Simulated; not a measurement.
Nudged elastic band, with input and output: CH$_{3}$Cl$_{2}$FHf

The run: nudged elastic band of CH$_{3}$Cl$_{2}$FHf. Method and program: RKS PBE/def2-SVP.

It belongs to a series of runs on one base structure; here: band between the two ends. Figures and captions count atoms from 1; the log counts them from 0 in places.

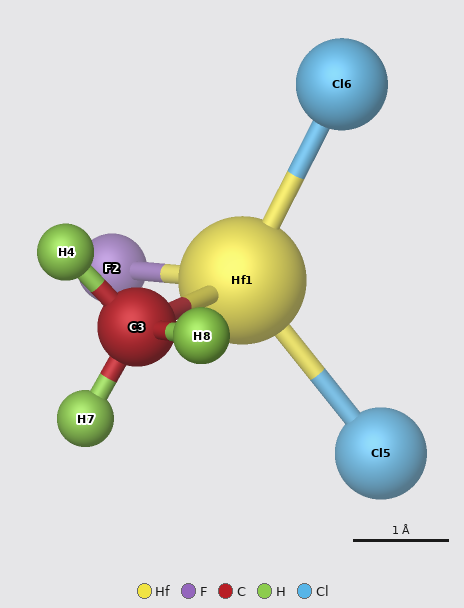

Fig. 1: The structure as given in the input (ball-and-stick view, seen at a tilt; atoms are numbered from 1 in the order of the input). Sticks mark near contacts. Bond lengths as drawn: Cl–Hf 2.36 Å, C–H 1.11 Å, C–Hf 2.19 Å and F–Hf 1.91 Å.

Input file:
```yaml
crystal:
  periodic: [false, false, false]
  atoms:
    - { symbol: Hf, position_ang: [0.314682, 0.135826, -0.978918] }
    - { symbol: F, position_ang: [1.514443, 1.619185, -0.92289] }
    - { symbol: C, position_ang: [-0.29998, -0.084509, 1.11053] }
    - { symbol: H, position_ang: [0.581865, -0.264122, 1.764958] }
    - { symbol: Cl, position_ang: [-1.67498, 0.591383, -2.159625] }
    - { symbol: Cl, position_ang: [1.37498, -1.897971, -1.52645] }
    - { symbol: H, position_ang: [-0.808523, 0.837009, 1.471662] }
    - { symbol: H, position_ang: [-1.002488, -0.936802, 1.240734] }
basis:
  gaussian: { orbitals: def2-SVP }
hamiltonian:
  xc: pbe
neb:
  order_check: false
  images: 9
  f_tol: 0.05
  max_iterations: 60
  final_atoms:
    - { symbol: Hf, position_ang: [0.32224085, 0.12863521, -0.96904093] }
    - { symbol: F, position_ang: [1.73902551, 1.40690178, -0.91364588] }
    - { symbol: C, position_ang: [-0.30123485, -0.08259725, 1.12730414] }
    - { symbol: H, position_ang: [0.39315807, 0.45122544, 1.81330188] }
    - { symbol: Cl, position_ang: [-1.56864911, 0.92314545, -2.13279436] }
    - { symbol: Cl, position_ang: [1.05951882, -2.00712364, -1.64391268] }
    - { symbol: H, position_ang: [-1.3211973, 0.33242693, 1.28702282] }
    - { symbol: H, position_ang: [-0.32286301, -1.15261493, 1.43176603] }
  initial_path:
    images:
      - { positions_ang: [[0.314682, 0.135826, -0.978918], [1.514443, 1.619185, -0.92289], [-0.29998, -0.084509, 1.11053], [0.581865, -0.264122, 1.764958], [-1.67498, 0.591383, -2.159625], [1.37498, -1.897971, -1.52645], [-0.808523, 0.837009, 1.471662], [-1.002488, -0.936802, 1.240734]] }
      - { positions_ang: [[0.17312364, 0.00442408, -0.97776686], [1.48378839, 1.51746507, -0.7617849], [-0.32672097, -0.08739997, 1.11829183], [0.59411842, -0.07077398, 1.56851077], [-1.56896069, 0.69542386, -2.22839543], [1.36464807, -1.9052662, -1.57387552], [-0.89430937, 0.7707556, 1.49230622], [-0.82568849, -0.92462945, 1.36271489]] }
      - { positions_ang: [[0.03156527, -0.12697784, -0.97661571], [1.45313377, 1.41574514, -0.6006798], [-0.35346195, -0.09029094, 1.12605366], [0.60637185, 0.12257404, 1.37206353], [-1.46294138, 0.79946471, -2.29716587], [1.35431615, -1.91256141, -1.62130103], [-0.98009573, 0.70450219, 1.51295043], [-0.64888898, -0.9124569, 1.48469578]] }
      - { positions_ang: [[-0.10999309, -0.25837976, -0.97546457], [1.42247916, 1.31402522, -0.4395747], [-0.38020292, -0.09318191, 1.1338155], [0.61862527, 0.31592206, 1.1756163], [-1.35692207, 0.90350557, -2.3659363], [1.34398422, -1.91985661, -1.66872655], [-1.0658821, 0.63824879, 1.53359465], [-0.47208947, -0.90028435, 1.60667667]] }
      - { positions_ang: [[-0.25155146, -0.38978169, -0.97431343], [1.39182455, 1.21230529, -0.2784696], [-0.40694389, -0.09607288, 1.14157733], [0.63087869, 0.50927008, 0.97916907], [-1.25090275, 1.00754643, -2.43470674], [1.33365229, -1.92715182, -1.71615206], [-1.15166847, 0.57199538, 1.55423887], [-0.29528996, -0.8881118, 1.72865756]] }
      - { positions_ang: [[-0.39310982, -0.52118361, -0.97316228], [1.36116993, 1.11058536, -0.11736451], [-0.43368486, -0.09896385, 1.14933916], [0.64313212, 0.7026181, 0.78272184], [-1.14488344, 1.11158728, -2.50347717], [1.32332036, -1.93444702, -1.76357758], [-1.23745484, 0.50574198, 1.57488308], [-0.11849045, -0.87593924, 1.85063846]] }
      - { positions_ang: [[-0.25003969, -0.39121984, -0.97233801], [1.43674105, 1.16984864, -0.27662078], [-0.40719486, -0.09569053, 1.14493216], [0.59313731, 0.65233957, 0.98883784], [-1.22963658, 1.07389892, -2.42934061], [1.27056006, -1.94898234, -1.7396446], [-1.25420333, 0.47107897, 1.51731103], [-0.15936496, -0.93127438, 1.76686397]] }
      - { positions_ang: [[-0.10696955, -0.26125608, -0.97151374], [1.51231216, 1.22911193, -0.43587706], [-0.38070486, -0.09241721, 1.14052515], [0.5431425, 0.60206104, 1.19495385], [-1.31438971, 1.03621055, -2.35520405], [1.21779975, -1.96351767, -1.71571162], [-1.27095182, 0.43641596, 1.45973898], [-0.20023947, -0.98660952, 1.68308948]] }
      - { positions_ang: [[0.03610058, -0.13129231, -0.97068947], [1.58788328, 1.28837521, -0.59513333], [-0.35421485, -0.08914389, 1.13611815], [0.49314769, 0.5517825, 1.40106986], [-1.39914284, 0.99852218, -2.28106749], [1.16503944, -1.97805299, -1.69177864], [-1.28770031, 0.40175295, 1.40216692], [-0.24111398, -1.04194465, 1.599315]] }
      - { positions_ang: [[0.17917072, -0.00132855, -0.9698652], [1.6634544, 1.34763849, -0.75438961], [-0.32772485, -0.08587057, 1.13171114], [0.44315288, 0.50150397, 1.60718587], [-1.48389598, 0.96083382, -2.20693092], [1.11227913, -1.99258831, -1.66784566], [-1.3044488, 0.36708994, 1.34459487], [-0.2819885, -1.09727979, 1.51554051]] }
      - { positions_ang: [[0.32224085, 0.12863521, -0.96904093], [1.73902551, 1.40690178, -0.91364588], [-0.30123485, -0.08259725, 1.12730414], [0.39315807, 0.45122544, 1.81330188], [-1.56864911, 0.92314545, -2.13279436], [1.05951882, -2.00712364, -1.64391268], [-1.3211973, 0.33242693, 1.28702282], [-0.32286301, -1.15261493, 1.43176603]] }
```

Run on 2 threads of Intel Xeon (Sapphire Rapids), 16 GiB of memory available, shared host.

Launched with:
```bash
dft run input.yaml --threads 2 --pin off --max-ram 3072MiB --backend cpu --events-out ev --progress --plain --runs-dir out
```

Output:
```
Engine: dft, x86_64-unknown-linux-gnu
Functional definition: PBE
  parameter kappa = 0.804
  parameter beta = 0.06672455060314922
  exchange = pbe_x(kappa = kappa, mu = beta*pi^2/3)
  correlation = pbe_c(beta = beta)
1184 factors; their error is unknown
mean field evaluation 1: about -30127.1755 eV, gradient 6.6e1 eV
mean field evaluation 2: about -30067.6049 eV, gradient 1.8e2 eV
mean field evaluation 4: about -30136.4669 eV, gradient 2.1e1 eV
mean field evaluation 8: about -30137.2984 eV, gradient 1.2e-1 eV
mean field evaluation 16: about -30137.2049 eV, gradient 1.3e-3 eV
mean field -30137.20491217 eV, -1107.5218527910 hartree, gradient 2.8e-5 eV, S^2 0.000000; 0 other end points of the search recorded, 0 dependent functions left out
the calculation of the forces begins
reference -30137.20498837 eV, -1107.5218555914 hartree; 32, 32 occupied and 79, 79 virtual orbitals, 1184 factors
1184 factors; their error is unknown
mean field evaluation 32: about -30137.1561 eV, gradient 1.1e-1 eV
mean field -30137.15610491 eV, -1107.5200591575 hartree, gradient 5.6e-5 eV, S^2 0.000000; 0 other end points of the search recorded, 0 dependent functions left out
[... from here on the field's lines of each further geometry are left out, up to the last ...]
NEB iter   1: max|band force component| = 7.675e0 eV/Å  barrier→ = 4.2425 eV  barrier← = 4.1937 eV  Δτ_max = 0.2000 Å  (332 SCF iters)
NEB iter   2: max|band force component| = 2.380e0 eV/Å  barrier→ = 3.3551 eV  barrier← = 3.3063 eV  Δτ_max = 0.2000 Å  (342 SCF iters)
NEB iter   3: max|band force component| = 4.059e0 eV/Å  barrier→ = 2.8022 eV  barrier← = 2.7534 eV  Δτ_max = 0.1024 Å  (316 SCF iters)
NEB iter   4: max|band force component| = 2.682e0 eV/Å  barrier→ = 2.6545 eV  barrier← = 2.6057 eV  Δτ_max = 0.1968 Å  (298 SCF iters)
NEB iter   5: max|band force component| = 2.875e0 eV/Å  barrier→ = 1.5076 eV  barrier← = 1.4588 eV  Δτ_max = 0.0997 Å  (305 SCF iters)
NEB iter   6: max|band force component| = 1.828e0 eV/Å  barrier→ = 1.1487 eV  barrier← = 1.0998 eV  Δτ_max = 0.1961 Å  (288 SCF iters)
NEB iter   7: max|band force component| = 2.907e0 eV/Å  barrier→ = 0.8058 eV  barrier← = 0.7570 eV  Δτ_max = 0.0990 Å  (301 SCF iters)
NEB iter   8: max|band force component| = 1.065e0 eV/Å  barrier→ = 0.4105 eV  barrier← = 0.3617 eV  Δτ_max = 0.1971 Å  (277 SCF iters)
NEB iter   9: max|band force component| = 8.967e-1 eV/Å  barrier→ = 0.2059 eV  barrier← = 0.1571 eV  Δτ_max = 0.1907 Å  (281 SCF iters)
NEB iter  10: max|band force component| = 1.069e0 eV/Å  barrier→ = 0.1033 eV  barrier← = 0.0545 eV  Δτ_max = 0.1997 Å  (280 SCF iters)
NEB iter  11: max|band force component| = 5.859e-1 eV/Å  barrier→ = 0.0524 eV  barrier← = 0.0036 eV  Δτ_max = 0.1971 Å  (285 SCF iters)
NEB iter  12: max|band force component| = 2.063e-1 eV/Å  barrier→ = 0.0454 eV  barrier← = -0.0034 eV  CI = image 9  Δτ_max = 0.0364 Å  (274 SCF iters)
NEB iter  13: max|band force component| = 1.045e-1 eV/Å  barrier→ = 0.0472 eV  barrier← = -0.0016 eV  CI = image 9  Δτ_max = 0.0196 Å  (271 SCF iters)
the calculation of the forces begins
reference -30137.16145040 eV, -1107.5202556007 hartree; 32, 32 occupied and 79, 79 virtual orbitals, 1184 factors
1184 factors; their error is unknown
mean field evaluation 1344: about -30137.1570 eV, gradient 1.2e-4 eV
mean field -30137.15695785 eV, -1107.5200905024 hartree, gradient 2.0e-5 eV, S^2 0.000000; 1 other end points of the search recorded, 0 dependent functions left out
the calculation of the forces begins
reference -30137.15703284 eV, -1107.5200932583 hartree; 32, 32 occupied and 79, 79 virtual orbitals, 1184 factors
NEB iter  14: max|band force component| = 3.313e-2 eV/Å  barrier→ = 0.0480 eV  barrier← = -0.0009 eV  CI = image 9  Δτ_max = 0.0000 Å  (723 SCF iters)
```

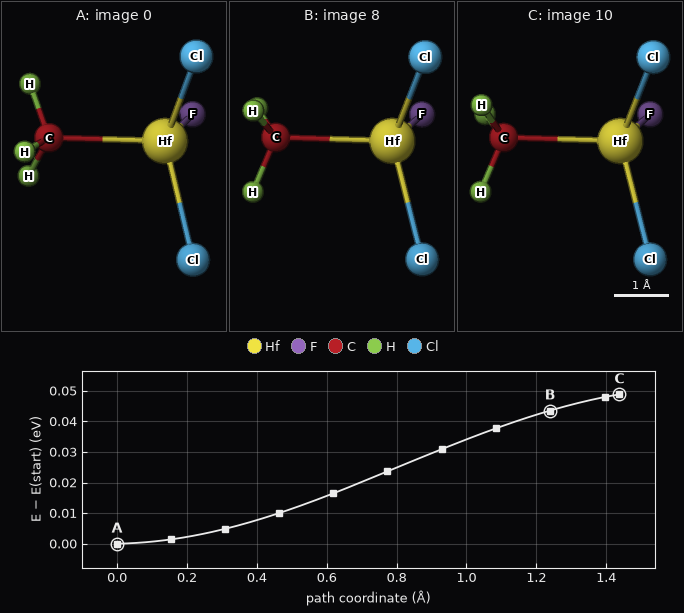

Fig. 2: Images of the last band (counted from 0; ball-and-stick, seen at a tilt) above the energy along the path; the line is a cubic interpolation that uses the forces. No image lies above both ends; the end is 0.049 eV above the start. The path is 1.44 Å long. The band converged in 14 iterations.

```
Total energy: -30137.15703284 eV, -1107.5200932583 hartree
Atom 0 at     0.327573     0.113069    -0.969305 Å, force     0.004829     0.019742    -0.004104 eV/Å
Atom 1 at     1.740547     1.396018    -0.920784 Å, force    -0.020803    -0.016183    -0.001530 eV/Å
Atom 2 at    -0.308341    -0.066797     1.126421 Å, force     0.005451     0.004761     0.008207 eV/Å
Atom 3 at     0.398460     0.456981     1.807395 Å, force    -0.004444    -0.016940    -0.001512 eV/Å
Atom 4 at    -1.554406     0.891292    -2.158394 Å, force     0.004616    -0.008044     0.003463 eV/Å
Atom 5 at     1.069158    -2.032273    -1.606941 Å, force     0.008876     0.001567     0.000532 eV/Å
Atom 6 at    -1.317810     0.374683     1.280858 Å, force     0.012137     0.007361     0.001349 eV/Å
Atom 7 at    -0.355183    -1.132974     1.440752 Å, force    -0.010661     0.007737    -0.006406 eV/Å
Dipole moment:    -0.067910    -0.011997     0.269379 e Å
this run last wrote the band of iteration 14 to [file]
```

The last band as extended XYZ (Å, eV, eV/Å):
```
8
Properties=species:S:1:pos:R:3:forces:R:3 image=0 energy=-30137.20491
Hf    0.3147    0.1358   -0.9789   -0.0004  -0.0006   0.0001
F     1.5144    1.6192   -0.9229   -0.0007   0.0009  -0.0004
C    -0.3000   -0.0845    1.1105   -0.0001  -0.0004   0.0005
H     0.5819   -0.2641    1.7650   -0.0006  -0.0007   0.0000
Cl   -1.6750    0.5914   -2.1596    0.0006  -0.0005  -0.0007
Cl    1.3750   -1.8980   -1.5265   -0.0001   0.0004   0.0002
H    -0.8085    0.8370    1.4717    0.0017   0.0000   0.0008
H    -1.0025   -0.9368    1.2407   -0.0004   0.0009  -0.0007
8
Properties=species:S:1:pos:R:3:forces:R:3 image=1 energy=-30137.20351
Hf    0.3167    0.1290   -0.9787    0.0002   0.0001   0.0000
F     1.5403    1.5929   -0.9274   -0.0029   0.0019  -0.0003
C    -0.3014   -0.0774    1.1115    0.0009   0.0013  -0.0024
H     0.5848   -0.1727    1.7776    0.0000  -0.0086  -0.0004
Cl   -1.6629    0.6152   -2.1640   -0.0010  -0.0041   0.0000
Cl    1.3426   -1.9235   -1.5220    0.0037   0.0018   0.0012
H    -0.8809    0.8127    1.4433    0.0064   0.0040   0.0028
H    -0.9393   -0.9762    1.2598   -0.0074   0.0036  -0.0008
8
Properties=species:S:1:pos:R:3:forces:R:3 image=2 energy=-30137.20007
Hf    0.3214    0.1096   -0.9787    0.0002  -0.0001  -0.0038
F     1.5708    1.5521   -0.9492   -0.0044   0.0041  -0.0005
C    -0.3053   -0.0556    1.1133   -0.0019  -0.0016   0.0026
H     0.5761   -0.0594    1.7922    0.0052  -0.0139  -0.0022
Cl   -1.6438    0.6127   -2.1807   -0.0016  -0.0064   0.0016
Cl    1.3111   -1.9679   -1.4932    0.0073   0.0032   0.0035
H    -0.9530    0.8009    1.4042    0.0098   0.0113   0.0028
H    -0.8774   -0.9924    1.2919   -0.0145   0.0035  -0.0040
8
Properties=species:S:1:pos:R:3:forces:R:3 image=3 energy=-30137.19492
Hf    0.3313    0.0861   -0.9766   -0.0003  -0.0019  -0.0075
F     1.6084    1.5042   -0.9639   -0.0041   0.0068  -0.0017
C    -0.3163   -0.0302    1.1130    0.0010  -0.0047   0.0049
H     0.5523    0.0588    1.8024    0.0094  -0.0185   0.0003
Cl   -1.6101    0.6072   -2.2093   -0.0027  -0.0088   0.0019
Cl    1.2847   -2.0180   -1.4505    0.0091   0.0057   0.0052
H    -1.0277    0.7889    1.3582    0.0083   0.0193   0.0037
H    -0.8225   -0.9970    1.3268   -0.0207   0.0022  -0.0068
8
Properties=species:S:1:pos:R:3:forces:R:3 image=4 energy=-30137.18849
Hf    0.3384    0.0774   -0.9740   -0.0029  -0.0021   0.0011
F     1.6449    1.4682   -0.9588   -0.0036   0.0089  -0.0035
C    -0.3239   -0.0220    1.1136    0.0022  -0.0071  -0.0118
H     0.5286    0.1484    1.8073    0.0094  -0.0253   0.0065
Cl   -1.5819    0.6376   -2.2221   -0.0045  -0.0103  -0.0001
Cl    1.2514   -2.0456   -1.4434    0.0107   0.0059   0.0056
H    -1.0939    0.7518    1.3273    0.0083   0.0197   0.0065
H    -0.7637   -1.0159    1.3501   -0.0195   0.0102  -0.0043
8
Properties=species:S:1:pos:R:3:forces:R:3 image=5 energy=-30137.18128
Hf    0.3370    0.0788   -0.9741    0.0029   0.0088   0.0108
F     1.6710    1.4432   -0.9479   -0.0077   0.0052  -0.0101
C    -0.3210   -0.0266    1.1155   -0.0236   0.0007  -0.0103
H     0.5145    0.2185    1.8071    0.0131  -0.0244   0.0103
Cl   -1.5731    0.6894   -2.2145   -0.0050  -0.0107  -0.0021
Cl    1.2089   -2.0548   -1.4703    0.0135   0.0005   0.0031
H    -1.1457    0.6945    1.3111    0.0239   0.0145   0.0058
H    -0.6915   -1.0431    1.3733   -0.0171   0.0054  -0.0075
8
Properties=species:S:1:pos:R:3:forces:R:3 image=6 energy=-30137.17404
Hf    0.3360    0.0884   -0.9709   -0.0002   0.0067  -0.0060
F     1.6914    1.4318   -0.9465   -0.0123   0.0011  -0.0002
C    -0.3191   -0.0360    1.1203   -0.0149   0.0044  -0.0337
H     0.4910    0.2804    1.8122    0.0246  -0.0186   0.0229
Cl   -1.5660    0.7405   -2.2030   -0.0002  -0.0128   0.0026
Cl    1.1752   -2.0500   -1.5027    0.0118   0.0038   0.0046
H    -1.1983    0.6204    1.3038    0.0133   0.0191   0.0101
H    -0.6103   -1.0755    1.3868   -0.0221  -0.0037  -0.0003
8
Properties=species:S:1:pos:R:3:forces:R:3 image=7 energy=-30137.16722
Hf    0.3320    0.0942   -0.9710    0.0001  -0.0014   0.0007
F     1.7071    1.4168   -0.9441   -0.0059   0.0073  -0.0011
C    -0.3144   -0.0428    1.1233   -0.0118   0.0052  -0.0125
H     0.4661    0.3467    1.8126    0.0190  -0.0173   0.0100
Cl   -1.5638    0.7845   -2.1911   -0.0049  -0.0092  -0.0007
Cl    1.1405   -2.0477   -1.5350    0.0103   0.0030   0.0043
H    -1.2427    0.5451    1.2968    0.0120   0.0180   0.0035
H    -0.5248   -1.0968    1.4085   -0.0187  -0.0058  -0.0042
8
Properties=species:S:1:pos:R:3:forces:R:3 image=8 energy=-30137.16137
Hf    0.3304    0.1021   -0.9699    0.0004   0.0013  -0.0008
F     1.7243    1.4046   -0.9340   -0.0057   0.0044  -0.0008
C    -0.3124   -0.0527    1.1251   -0.0011   0.0015  -0.0035
H     0.4322    0.4061    1.8119    0.0101  -0.0142   0.0037
Cl   -1.5572    0.8345   -2.1783   -0.0031  -0.0082  -0.0003
Cl    1.1085   -2.0421   -1.5669    0.0087   0.0018   0.0026
H    -1.2846    0.4632    1.2863    0.0070   0.0153   0.0043
H    -0.4412   -1.1157    1.4258   -0.0163  -0.0019  -0.0051
8
Properties=species:S:1:pos:R:3:forces:R:3 image=9 energy=-30137.15696
Hf    0.3276    0.1131   -0.9693    0.0048   0.0197  -0.0041
F     1.7405    1.3960   -0.9208   -0.0208  -0.0162  -0.0015
C    -0.3083   -0.0668    1.1264    0.0055   0.0048   0.0082
H     0.3985    0.4570    1.8074   -0.0044  -0.0169  -0.0015
Cl   -1.5544    0.8913   -2.1584    0.0046  -0.0080   0.0035
Cl    1.0692   -2.0323   -1.6069    0.0089   0.0016   0.0005
H    -1.3178    0.3747    1.2809    0.0121   0.0074   0.0013
H    -0.3552   -1.1330    1.4408   -0.0107   0.0077  -0.0064
8
Properties=species:S:1:pos:R:3:forces:R:3 image=10 energy=-30137.15610
Hf    0.3222    0.1286   -0.9690    0.0098   0.0062  -0.0085
F     1.7390    1.4069   -0.9136   -0.0213  -0.0105   0.0004
C    -0.3012   -0.0826    1.1273    0.0006   0.0018   0.0184
H     0.3932    0.4512    1.8133   -0.0056  -0.0167  -0.0062
Cl   -1.5686    0.9231   -2.1328    0.0045  -0.0046   0.0007
Cl    1.0595   -2.0071   -1.6439    0.0042   0.0060   0.0020
H    -1.3212    0.3324    1.2870    0.0146   0.0072   0.0001
H    -0.3229   -1.1526    1.4318   -0.0068   0.0106  -0.0068
```

Results in brief:

| quantity | value |
| --- | --- |
| outcome | converged |
| highest image above the start | 0.048 eV |
| highest image above the end | −0.001 eV |
| wall time | 3.8 min (CPU time 7.2 min) |
| peak memory | 0.26 GiB |

Remarks:

Whether the highest image is a saddle point, and of what order, was not checked.
